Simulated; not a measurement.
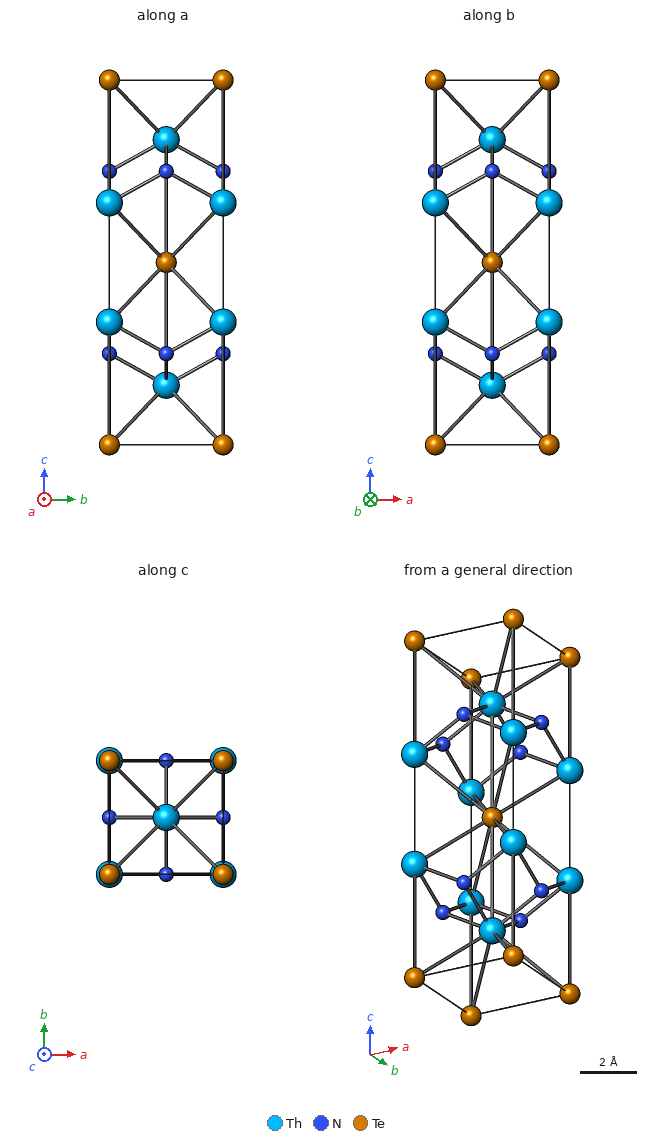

The image is a ball-and-stick drawing of a crystal, viewed along the a axis, along the b axis, along the c axis and from a general direction. The edges of the conventional unit cell are marked.

What composition does the cell have?

Th2TeN2. The cell holds 4 Th, 2 Te, 4 N, counting shared atoms by their share.

What are the crystal system and the lattice centring?

Body-centred tetragonal.

What is the Hermann-Mauguin symbol of the space group?

I4/mmm (No. 139), with Th on 4e, N on 4d and Te on 2a.

To which structure type does it belong?

ThCr₂Si₂ type.

Starting structure: a structure type known for this compound. The geometry comes from a coarse first relaxation with DFT PBE, scalar-relativistic, plane waves, PAW.

Run time: the PBE fixed-volume relaxation behind this (5 atoms in its input) took 29 s (wall time) on 8 threads (processor not recorded). The program was a development build.
